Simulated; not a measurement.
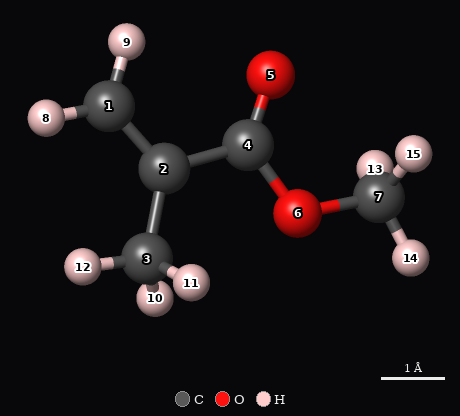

C5H8O2, before the relaxation. Style: ball-and-stick. Shown at a tilt.

The start comes from PBE-D4/def2-SVP.

All numbers below come from RKS PBE0-D4/def2-TZVP.

Input
```yaml
crystal:
  periodic: [false, false, false]
  atoms:
    - {symbol: C, position_ang: [-2.142247, 0.790672, 0.511144]}
    - {symbol: C, position_ang: [-0.991797, 0.084044, 0.483623]}
    - {symbol: C, position_ang: [-0.706735, -1.104423, 1.359854]}
    - {symbol: C, position_ang: [0.055846, 0.534518, -0.493907]}
    - {symbol: O, position_ang: [-0.034832, 1.480794, -1.256691]}
    - {symbol: O, position_ang: [1.158765, -0.262095, -0.431369]}
    - {symbol: C, position_ang: [2.213636, 0.089597, -1.330682]}
    - {symbol: H, position_ang: [-2.960685, 0.525315, 1.197859]}
    - {symbol: H, position_ang: [-2.272277, 1.650621, -0.163464]}
    - {symbol: H, position_ang: [-0.478448, -2.003267, 0.751556]}
    - {symbol: H, position_ang: [0.187479, -0.927882, 1.992182]}
    - {symbol: H, position_ang: [-1.567623, -1.330153, 2.017989]}
    - {symbol: H, position_ang: [1.868473, 0.042892, -2.383670]}
    - {symbol: H, position_ang: [3.023437, -0.641081, -1.156870]}
    - {symbol: H, position_ang: [2.573109, 1.120546, -1.135656]}
basis:
  gaussian: {orbitals: def2-TZVP}
hamiltonian: {xc: pbe0, dispersion: d4}
relax: {f_tol: 0.005, max_steps: 150}
```

Command:
```bash
dft run in.yaml --threads 2 --pin off --events-out ev --progress --plain --max-ram 22528MiB --backend cuda --devices 0, --max-vram 18GiB
```

Q: Predict the outcome.

A: After 5 accepted moves (6 points after the start) the energy has fallen by 1.87 kcal/mol. Largest force component: 1.1 eV/Å at the start, 0.0043 eV/Å at the end. The line search rejected the trial step at point 5 of the run, counted from 0. The largest move after the best rigid fit is that of H8, 0.046 Å. Largest moves by element: H 0.046 Å, C 0.032 Å, O 0.025 Å. Near-neighbour distances that change, for instance: C4–O6 1.362 → 1.341 Å, C1–C2 1.350 → 1.330 Å, C1–H8 1.101 → 1.084 Å, C7–H14 1.104 → 1.088 Å.

The structure at the end:

```xyz
15

C    -2.1132    0.7789    0.5048
C    -0.9811    0.0822    0.4782
C    -0.7047   -1.0977    1.3516
C     0.0617    0.5251   -0.4913
O    -0.0336    1.4587   -1.2449
O     1.1507   -0.2553   -0.4300
C     2.1975    0.0981   -1.3254
H    -2.9182    0.5180    1.1820
H    -2.2485    1.6256   -0.1570
H    -0.4995   -1.9899    0.7555
H     0.1776   -0.9294    1.9737
H    -1.5567   -1.2998    2.0014
H     1.8525    0.0455   -2.3591
H     2.9943   -0.6218   -1.1518
H     2.5474    1.1120   -1.1257
```

The PBE0-D4/def2-TZVP relaxation behind this (15 atoms in its input) took 26 s on one NVIDIA H100 GPU, with 2 threads of AMD EPYC 7R13. The host and GPU were shared, and the program was a development build.
